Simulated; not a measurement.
# The hBN bilayer (AB) between two gates, part 2 of 3

Aim: charge, voltage and capacitance of the hBN bilayer (AB) in a field-effect set-up.

Plane-wave DFT, PBE-D3(BJ), built-in PAW.

So far. Step 2 (Relaxation): The lattice constant a goes from 2.512 to 2.508 Å.

## Step 3: Gated layer, added electrons 0, start network

The slab is cut off from its images along the normal. A charged sheet stands for each gate, the layer takes the opposite charge, and a barrier ahead of the sheet keeps electrons from leaking to it. The uncharged case sets the zero; a dense mesh is needed because few carriers fill a small part of the zone.

The cell differs from the one that the last finished run ended in (c 37.400 → 36.541 Å).

Contents of input.yaml:

```yaml
crystal:
  lattice:
    - [2.5076478843, 0.0, 0.0]
    - [-1.2538239422, 2.1716867716, 0.0]
    - [0.0, 0.0, 36.5412806204]
  atoms:
    - { symbol: "N", position: [0.6666666667, 0.3333333333, 0.45428074] }
    - { symbol: B, position: [0.3333333333, 0.6666666667, 0.4543049877] }
    - { symbol: "N", position: [0.0, 0.0, 0.54571926] }
    - { symbol: B, position: [0.6666666667, 0.3333333333, 0.545675975] }
  periodic: [true, true, false]
  symmetry: { detect: true }
kpoints:
  mp_grid: { grid: [66, 66, 1] }
  band_path:
    path: [[0, 0, 0], [0.5, 0, 0], [0.33333333, 0.33333333, 0], [0, 0, 0]]
    npoints: 16
hamiltonian:
  xc: pbe
  dispersion: d3bj
scf:
  occupations: { method: fermi_dirac, width: 0.02585 }
  convergence: { dr2_threshold: 1.0e-10 }
output:
  forces: true
  eigenvalues: true
  dos: { projected: true, e_range: [-3, 3], de: 0.01 }
  write_potential: true
  write_density: true
  volumetric_format: npy
  elf: true
external_charges:
  - { charge: 0, barrier: 10, axis: 3, height: 23.441, sigma: 0.25 }
  - { charge: 0, barrier: 10, axis: 3, height: 13.1, sigma: 0.25 }
```

Command:

```
$ dft run input.yaml --threads 4 --pin off --max-ram 8192MiB --backend cpu --events-out ev --progress --plain --runs-dir out
```

Numbers of over 12 decimals in the logs are rounded to 6 here.

Output:

```text
[...]
Crystal: 4 atoms, lattice volume = 198.997 Å³
Basis set: ecut = 420 eV, 3861 PW (Γ), exchange–correlation on 36×36×500 points (8 copies of the dense FFT grid, shifted against one another)
Bands: 12, of which v1, the nominal top of the filled ones, is band 8 counted from 1 (7 counted from 0)
Symmetry: 6 space group operations
[...]
k-points: 397 of 4356 (time reversal used)
[...]
SCF iter   1: F=—  HF=-1085.254436 eV  |F-HF|=—  |Δ(HF+E_count)|=         —  Δρ=1.31e-3  dr2=2.68e-3  ethr=1.77e-3  ⟨swp⟩=13.6  Hψ=54174  notcnv=0
[...]
SCF iter   9: F=-1085.255807 eV  HF=-1085.255807 eV  |F-HF|=1.26e-10  |Δ(HF+E_count)|=  2.05e-10  Δρ=4.75e-8  dr2=2.86e-12  ethr=1.00e-12  ⟨swp⟩=9.8  Hψ=42518  notcnv=0
SCF 1 converged in 9 iterations: F = -1085.255807 eV  dr2 = 2.86e-12
[...]
NSCF: frozen V_eff on 49 k-points
[...]
SCF converged after 9 iterations
Free energy (F): -1085.255807 eV
[...]
Internal energy: -1085.255807 eV  (E = F + TS)
E sigma→0 (E₀):  -1085.255807 eV
Fermi energy:    -3.545283 eV
[...]
--- Forces (eV/Å), atoms and charges each counted from 1 ---
  atom   1  N      0.00000000    -0.00000000    -0.00064699
  atom   2  B     -0.00000000     0.00000000     0.00218219
  atom   3  N      0.00000000     0.00000000     0.00020413
  atom   4  B     -0.00000000     0.00000000    -0.00173129
  external charge   1     0.00000000     0.00000000     0.00169583
  external charge   2     0.00000000     0.00000000    -0.00170471
  max |Σ_I F_I| component, the external charges' with the atoms': 8.34e-7 eV/Å
--- Band table (eV; the first three rows and the last of 397) ---
  k-point 0: bands = [... 4 lower, -7.2217, -7.2217, -7.1138, -7.1138, -0.6248, 0.3478, 2.5080, 5.7010]
  k-point 1: bands = [... 4 lower, -7.2412, -7.2308, -7.1332, -7.1228, -0.6167, 0.3548, 2.5127, 5.6896]
  k-point 2: bands = [... 4 lower, -7.2988, -7.2576, -7.1909, -7.1496, -0.5925, 0.3756, 2.5269, 5.6618]
  k-point 396: bands = [... 4 lower, -13.0349, -12.9350, -5.9078, -5.7851, -1.2451, -1.0798, 6.3428, 6.5407]
```

The job ended after 85 s (4 threads of Intel Xeon at 2.50GHz (Skylake/Cascade Lake), shared host; peak memory 1.3 GiB; 4.7 min of CPU time).

Reading the cycles: dr2 is the Hartree energy of the density residual (eV), the measure of convergence; HF is the Harris–Foulkes estimate of the energy, which meets the free energy F at convergence.

This step gave:

```yaml
gap_on_the_k_mesh: 4.494 eV
gap_along_the_path: 4.494 eV
smallest_direct_gap_along_the_path: 4.540 eV
gap_the_smaller_of_path_and_mesh: 4.494 eV
potential_beyond_the_upper_barrier_and_gate_less_the_barrier_from_the_fermi_level: 3.602 eV
```

Running mean over a fixed 2.8 Å (it still follows the layers) of the planar mean; beyond a gate it holds the 10 eV model barrier. Electron's electrostatic potential energy less the Fermi level against z:

| z (Å) | electron's electrostatic potential energy less the Fermi level (eV) |
| --- | --- |
| 4 | 13.5 |
| 6 | 13.5 |
| 8 | 13.5 |
| 10 | 13.5 |
| 12 | 12.4 |
| 14 | 5.15 |
| 16 | -6.98 |
| 18 | -2.94 |
| 20 | -7.26 |
| 22 | 3.16 |
| 24 | 10.6 |
| 26 | 13.6 |
| 28 | 13.6 |
| 30 | 13.6 |
| 32 | 13.6 |

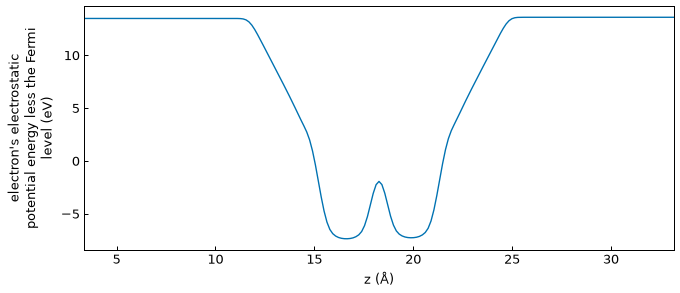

Electron's electrostatic potential energy less the Fermi level, plotted against z.

The density of states has structure finer than the step of the table below, so its rows give means over 0.5 eV, whole bins alone (the curve runs from -3 to 3 eV). Peaks (eV: height): 2.38: 2.67, 2.82: 2.59.

Table of density of states by energy, zero at the Fermi level of the run, which the smearing sets inside the gap; means over each step:

| energy (eV) | density of states (states/eV a cell) |
| --- | --- |
| -2.5 | 0.688 |
| -2.0 | 0.0101 |
| -1.5 | 0 |
| -1.0 | 0 |
| -0.5 | 0 |
| 0.0 | 0 |
| 0.5 | 0 |
| 1.0 | 0 |
| 1.5 | 0 |
| 2.0 | 5.8e-5 |
| 2.5 | 1.27 |

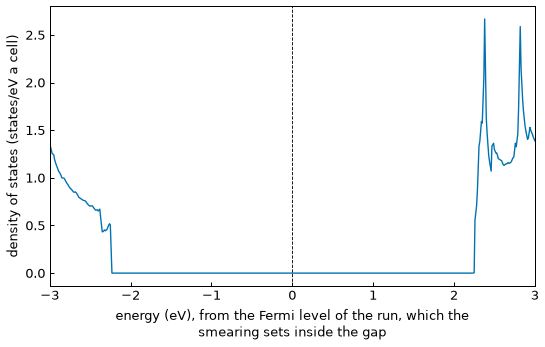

Density of states, plotted against energy.

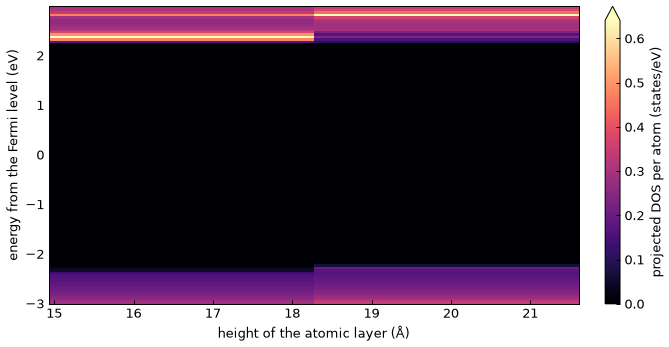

Projected DOS per atom over height of the atomic layer and energy from the Fermi level. Layers: BN BN from below.

The electronic bands at the labelled points (eV, zero at the Fermi level of the run, which the smearing sets inside the gap):

| point | band 5 | band 6 | band 7 | band 8 | band 9 | band 10 | band 11 | band 12 |
| --- | --- | --- | --- | --- | --- | --- | --- | --- |
| Γ | -3.68 | -3.68 | -3.57 | -3.57 | 2.92 | 3.89 | 6.05 | 9.25 |
| M | -6.47 | -6.36 | -3.37 | -3.05 | 2.25 | 2.80 | 7.42 | 7.52 |
| K | -9.49 | -9.39 | -2.36 | -2.24 | 2.30 | 2.47 | 9.89 | 10.09 |
| Γ | -3.68 | -3.68 | -3.57 | -3.57 | 2.92 | 3.89 | 6.05 | 9.25 |

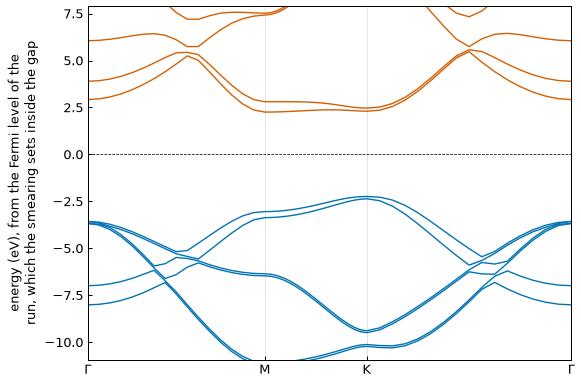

Electronic bands along the path; lines of filled and empty bands in two colours.

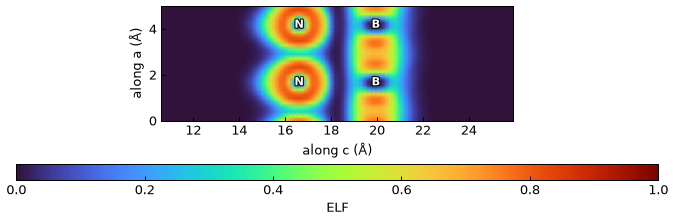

ELF in the ca plane at fractional y = 0.333, with atoms of N and B within 0.2 Å of it. It is the smooth field of the valence electrons, not physical close to the nuclei. The far vacuum is left out of the map.

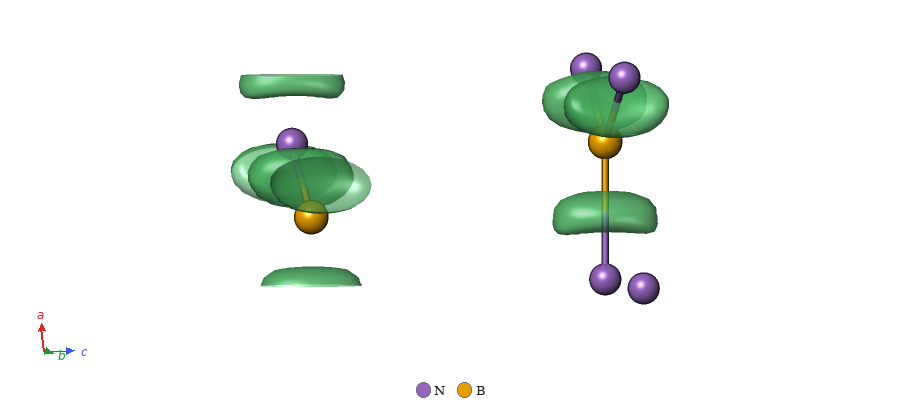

Surface of ELF = 0.85. Bonds to atoms that aren't drawn are left out.

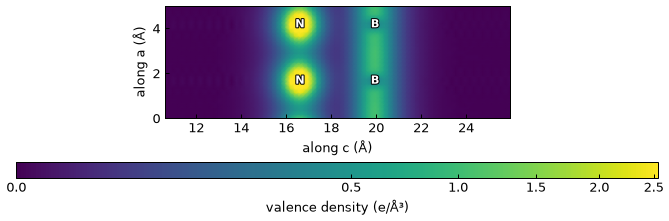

Valence density in the ca plane at fractional y = 0.333, with atoms of N and B within 0.2 Å of it. It is the smooth field of the valence electrons, not physical close to the nuclei. The colour scale is stretched toward low values. The far vacuum is left out of the map.

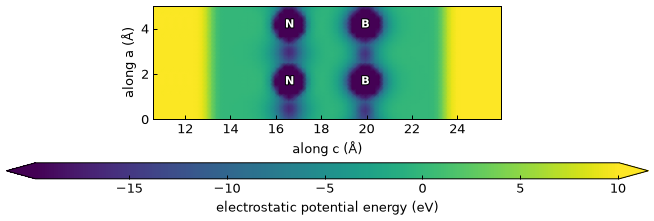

Electrostatic potential energy in the ca plane at fractional y = 0.333, with atoms of N and B within 0.2 Å of it. With pseudopotentials it is smooth inside the atoms' cores, unlike the true potential. The far vacuum is left out of the map.

The gap, the smaller of path and mesh, is 4.494 eV.

## Step 4: Gated layer, added electrons 1×10¹³ per cm², start atoms

input.yaml, the sections that differ from step 3:

```yaml
total_charge: -0.005446
kpoints:
  mp_grid: { grid: [66, 66, 1] }
output:
  forces: true
  eigenvalues: true
  write_potential: true
  write_density: true
  volumetric_format: npy
external_charges:
  - { charge: 0, barrier: 10, axis: 3, height: 23.441, sigma: 0.25 }
  - { charge: 0.002723, axis: 3, height: 24.941, sigma: 0.5 }
  - { charge: 0, barrier: 10, axis: 3, height: 13.1, sigma: 0.25 }
  - { charge: 0.002723, axis: 3, height: 11.6, sigma: 0.5 }
# crystal, hamiltonian, scf: as in step 3
```

Output:

```text
[...]
Crystal: 4 atoms, lattice volume = 198.997 Å³
Basis set: ecut = 420 eV, 3861 PW (Γ), exchange–correlation on 36×36×500 points (8 copies of the dense FFT grid, shifted against one another)
Bands: 13, of which v1, the nominal top of the filled ones, is band 8 counted from 1 (7 counted from 0)
Symmetry: 6 space group operations
[...]
k-points: 397 of 4356 (time reversal used)
[...]
SCF iter   1: F=—  HF=-1088.838323 eV  |F-HF|=—  |Δ(HF+E_count)|=         —  Δρ=7.08e-2  dr2=1.01e1  ethr=3.10e-3  ⟨swp⟩=13.4  Hψ=61801  notcnv=0
[...]
SCF iter  12: F=-1085.262284 eV  HF=-1085.262284 eV  |F-HF|=1.78e-10  |Δ(HF+E_count)|=   8.51e-9  Δρ=8.28e-8  dr2=7.62e-12  ethr=1.00e-12  ⟨swp⟩=21.2  Hψ=58609  notcnv=0
SCF 1 converged in 12 iterations: F = -1085.262284 eV  dr2 = 7.62e-12
[...]
SCF converged after 12 iterations
Free energy (F): -1085.262284 eV
[...]
Internal energy: -1085.261767 eV  (E = F + TS)
E sigma→0 (E₀):  -1085.262026 eV
Entropy (-TS):   -0.000517 eV (-0.129 meV/atom)
Fermi energy:    -0.974119 eV
[...]
--- Forces (eV/Å), atoms and charges each counted from 1 ---
  atom   1  N      0.00000000    -0.00000000    -0.01213370
  atom   2  B     -0.00000000     0.00000000     0.01528839
  atom   3  N      0.00000000     0.00000000     0.01337853
  atom   4  B     -0.00000000     0.00000000    -0.01652509
  external charge   1     0.00000000     0.00000000     0.00178021
  external charge   2     0.00000000     0.00000000    -0.00012303
  external charge   3     0.00000000     0.00000000    -0.00178867
  external charge   4     0.00000000     0.00000000     0.00012303
  max |Σ_I F_I| component, the external charges' with the atoms': 3.25e-7 eV/Å
--- Band table (eV; the first three rows and the last of 397) ---
  k-point 0: bands = [... 4 lower, -6.8548, -6.8548, -6.7733, -6.7733, -0.3301, 0.6048, 2.8092, 6.0679, ... 1 higher]
  k-point 1: bands = [... 4 lower, -6.8743, -6.8639, -6.7928, -6.7824, -0.3220, 0.6118, 2.8141, 6.0508, ... 1 higher]
  k-point 2: bands = [... 4 lower, -6.9319, -6.8907, -6.8504, -6.8091, -0.2978, 0.6327, 2.8287, 6.0168, ... 1 higher]
  k-point 396: bands = [... 4 lower, -12.6685, -12.5947, -5.5454, -5.4475, -0.8844, -0.7429, 6.6768, 6.8843, ... 1 higher]
```

The job ended after 1.7 min (4 threads; peak memory 1.3 GiB).

Numbers from this step:

- energy at zero smearing: -1085.2620 eV
- potential beyond the upper barrier and gate, less the barrier, from the Fermi level: 1.016 eV

Against the uncharged case this takes +2.57 V.

## Step 5: Gated layer, added electrons 3×10¹³ per cm², start atoms

Changes to input.yaml since step 4:

```diff
@@ -12,3 +12,3 @@
   symmetry: { detect: true }
-total_charge: -0.005446
+total_charge: -0.016338
 kpoints:
@@ -29,4 +29,4 @@
   - { charge: 0, barrier: 10, axis: 3, height: 23.441, sigma: 0.25 }
-  - { charge: 0.002723, axis: 3, height: 24.941, sigma: 0.5 }
+  - { charge: 0.008169, axis: 3, height: 24.941, sigma: 0.5 }
   - { charge: 0, barrier: 10, axis: 3, height: 13.1, sigma: 0.25 }
-  - { charge: 0.002723, axis: 3, height: 11.6, sigma: 0.5 }
+  - { charge: 0.008169, axis: 3, height: 11.6, sigma: 0.5 }
```

Output:

```text
[...]
Crystal: 4 atoms, lattice volume = 198.997 Å³
Basis set: ecut = 420 eV, 3861 PW (Γ), exchange–correlation on 36×36×500 points (8 copies of the dense FFT grid, shifted against one another)
Bands: 13, of which v1, the nominal top of the filled ones, is band 8 counted from 1 (7 counted from 0)
Symmetry: 6 space group operations
[...]
k-points: 397 of 4356 (time reversal used)
[...]
--- Band table (eV; the first three rows and the last of 397) ---
  k-point 0: bands = [... 4 lower, -6.1328, -6.1328, -6.0841, -6.0841, 0.2513, 1.1154, 3.4114, 6.7209, ... 1 higher]
  k-point 1: bands = [... 4 lower, -6.1523, -6.1419, -6.1035, -6.0931, 0.2594, 1.1224, 3.4165, 6.7076, ... 1 higher]
  k-point 2: bands = [... 4 lower, -6.2099, -6.1687, -6.1612, -6.1198, 0.2835, 1.1433, 3.4318, 6.6814, ... 1 higher]
  k-point 396: bands = [... 4 lower, -11.9472, -11.9058, -4.8315, -4.7648, -0.1738, -0.0617, 7.3433, 7.5608, ... 1 higher]
[key lines of the parts left out:]
SCF converged after 13 iterations
Free energy (F): -1085.269431 eV
Fermi energy:    -0.242276 eV
```

Elapsed: 1.8 min, on 4 threads; peak memory 1.2 GiB.

Against the uncharged case this takes +3.30 V.

## Step 6: Gated layer, added electrons 6×10¹³ per cm², start atoms

Changes to input.yaml since step 5:

```diff
@@ -12,3 +12,3 @@
   symmetry: { detect: true }
-total_charge: -0.016338
+total_charge: -0.032674
 kpoints:
@@ -29,4 +29,4 @@
   - { charge: 0, barrier: 10, axis: 3, height: 23.441, sigma: 0.25 }
-  - { charge: 0.008169, axis: 3, height: 24.941, sigma: 0.5 }
+  - { charge: 0.016337, axis: 3, height: 24.941, sigma: 0.5 }
   - { charge: 0, barrier: 10, axis: 3, height: 13.1, sigma: 0.25 }
-  - { charge: 0.008169, axis: 3, height: 11.6, sigma: 0.5 }
+  - { charge: 0.016337, axis: 3, height: 11.6, sigma: 0.5 }
```

Output:

```text
[...]
Crystal: 4 atoms, lattice volume = 198.997 Å³
Basis set: ecut = 420 eV, 3861 PW (Γ), exchange–correlation on 36×36×500 points (8 copies of the dense FFT grid, shifted against one another)
Bands: 13, of which v1, the nominal top of the filled ones, is band 8 counted from 1 (7 counted from 0)
Symmetry: 6 space group operations
[...]
k-points: 397 of 4356 (time reversal used)
[...]
--- Band table (eV; the first three rows and the last of 397) ---
  k-point 0: bands = [... 4 lower, -5.0654, -5.0654, -5.0439, -5.0439, 1.1042, 1.8711, 4.3132, 7.5322, ... 1 higher]
  k-point 1: bands = [... 4 lower, -5.0849, -5.0745, -5.0634, -5.0529, 1.1123, 1.8781, 4.3187, 7.5359, ... 1 higher]
  k-point 2: bands = [... 4 lower, -5.1425, -5.1211, -5.1014, -5.0795, 1.1362, 1.8991, 4.3350, 7.5447, ... 1 higher]
  k-point 396: bands = [... 4 lower, -10.8803, -10.8666, -3.7751, -3.7353, 0.8779, 0.9651, 8.3369, 8.5584, ... 1 higher]
[key lines of the parts left out:]
SCF converged after 13 iterations
Free energy (F): -1085.266527 eV
Fermi energy:    0.824049 eV
```

Wall time 1.8 min (4 threads); peak memory 1.3 GiB; 6.1 min of CPU time.

Against the uncharged case this takes +4.37 V.

## Step 7: Gated layer, added electrons 10×10¹³ per cm², start atoms

Changes to input.yaml since step 6:

```diff
@@ -12,3 +12,3 @@
   symmetry: { detect: true }
-total_charge: -0.032674
+total_charge: -0.054458
 kpoints:
@@ -29,4 +29,4 @@
   - { charge: 0, barrier: 10, axis: 3, height: 23.441, sigma: 0.25 }
-  - { charge: 0.016337, axis: 3, height: 24.941, sigma: 0.5 }
+  - { charge: 0.027229, axis: 3, height: 24.941, sigma: 0.5 }
   - { charge: 0, barrier: 10, axis: 3, height: 13.1, sigma: 0.25 }
-  - { charge: 0.016337, axis: 3, height: 11.6, sigma: 0.5 }
+  - { charge: 0.027229, axis: 3, height: 11.6, sigma: 0.5 }
```

Output:

```text
[...]
Crystal: 4 atoms, lattice volume = 198.997 Å³
Basis set: ecut = 420 eV, 3861 PW (Γ), exchange–correlation on 36×36×500 points (8 copies of the dense FFT grid, shifted against one another)
Bands: 13, of which v1, the nominal top of the filled ones, is band 8 counted from 1 (7 counted from 0)
Symmetry: 6 space group operations
[...]
k-points: 397 of 4356 (time reversal used)
[...]
--- Band table (eV; the first three rows and the last of 397) ---
  k-point 0: bands = [... 4 lower, -3.7228, -3.7228, -3.7135, -3.7135, 2.1580, 2.8098, 5.4472, 8.4771, ... 1 higher]
  k-point 1: bands = [... 4 lower, -3.7423, -3.7330, -3.7319, -3.7225, 2.1659, 2.8168, 5.4531, 8.4834, ... 1 higher]
  k-point 2: bands = [... 4 lower, -3.7998, -3.7908, -3.7590, -3.7488, 2.1896, 2.8378, 5.4709, 8.5015, ... 1 higher]
  k-point 396: bands = [... 4 lower, -9.5396, -9.5354, -2.4417, -2.4197, 2.2057, 2.2767, 9.5947, 9.8114, ... 1 higher]
[key lines of the parts left out:]
SCF converged after 14 iterations
Free energy (F): -1085.237894 eV
Fermi energy:    2.163162 eV
```

Elapsed: 1.8 min, on 4 threads; peak memory 1.3 GiB.

Against the uncharged case this takes +5.71 V.

## Step 8: Gated layer, added electrons -1×10¹³ per cm², start atoms

Changes to input.yaml since step 7:

```diff
@@ -12,3 +12,3 @@
   symmetry: { detect: true }
-total_charge: -0.054458
+total_charge: 0.005446
 kpoints:
@@ -29,4 +29,4 @@
   - { charge: 0, barrier: 10, axis: 3, height: 23.441, sigma: 0.25 }
-  - { charge: 0.027229, axis: 3, height: 24.941, sigma: 0.5 }
+  - { charge: -0.002723, axis: 3, height: 24.941, sigma: 0.5 }
   - { charge: 0, barrier: 10, axis: 3, height: 13.1, sigma: 0.25 }
-  - { charge: 0.027229, axis: 3, height: 11.6, sigma: 0.5 }
+  - { charge: -0.002723, axis: 3, height: 11.6, sigma: 0.5 }
```

Output:

```text
[...]
Crystal: 4 atoms, lattice volume = 198.997 Å³
Basis set: ecut = 420 eV, 3861 PW (Γ), exchange–correlation on 36×36×500 points (8 copies of the dense FFT grid, shifted against one another)
Bands: 12, of which v1, the nominal top of the filled ones, is band 8 counted from 1 (7 counted from 0)
Symmetry: 6 space group operations
[...]
k-points: 397 of 4356 (time reversal used)
[...]
max |Σ_I F_I| component, the external charges' with the atoms': 3.32e-7 eV/Å
--- Band table (eV; the first three rows and the last of 397) ---
  k-point 0: bands = [... 4 lower, -7.5501, -7.5501, -7.5030, -7.5030, -0.9209, 0.0854, 2.2033, 5.3697]
  k-point 1: bands = [... 4 lower, -7.5696, -7.5592, -7.5224, -7.5121, -0.9128, 0.0924, 2.2080, 5.3586]
  k-point 2: bands = [... 4 lower, -7.6271, -7.5860, -7.5801, -7.5387, -0.8885, 0.1132, 2.2218, 5.3307]
  k-point 396: bands = [... 4 lower, -13.3626, -13.3220, -6.2350, -6.1711, -1.5696, -1.4565, 5.9957, 6.2250]
[key lines of the parts left out:]
SCF converged after 11 iterations
Free energy (F): -1085.223584 eV
Fermi energy:    -6.144039 eV
```

Elapsed: 91 s, on 4 threads; peak memory 1.2 GiB; 5.7 min of CPU time.

Against the uncharged case this takes -2.60 V.

[end of part 2 of 3]

[Logs are printed without paths, hosts, clocks, repeated set-up lines and the standing remarks that a program may print on its own settings, such as how far it seeks lower states.]

[Hosts, paths, dates, database ids (printed as entryN), source tags and the programs' standing remarks are cut or masked in the printed files.]

[Maps of the electrostatic potential energy from the program leave out the sawtooth potential of an applied field or a dipole correction, so their vacuum need not be flat; planar profiles and work functions include it.]
